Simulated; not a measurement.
```sh
dft run in.yaml --threads 2 --pin off --events-out ev --progress --plain --max-ram 4352MiB
```

```yaml
crystal:
  periodic: [false, false, false]
  atoms:
    - {symbol: C, position_ang: [-1.562941, -1.095074, -1.069326]}
    - {symbol: Si, position_ang: [-0.698491, 0.002215, -0.158854]}
    - {symbol: C, position_ang: [0.662370, 0.809058, 0.556665]}
    - {symbol: H, position_ang: [-2.647605, -1.141409, -1.162377]}
    - {symbol: H, position_ang: [1.052719, 1.729378, 0.133682]}
    - {symbol: H, position_ang: [0.978527, 0.579908, 1.569556]}
basis:
  gaussian: {orbitals: "def2-TZVPPD.json"}
total_charge: -1
hamiltonian: {xc: r2scan, dispersion: d4}
```

Describe the molecule in this file.

The species is C₂H₃Si⁻. This geometry has Cs symmetry. Coordination, clear cases only: 1 C bent; 1 Si bent.

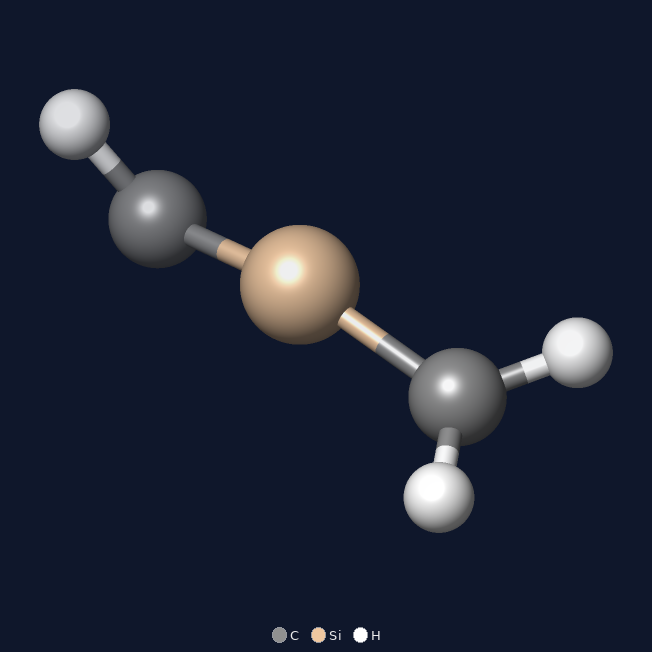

The r2SCAN-D4/def2-TZVPPD run behind this (6 atoms in its input) took 3.4 s of wall time on 2 threads of Arm Neoverse V1. The host was shared, and the program was a development build.
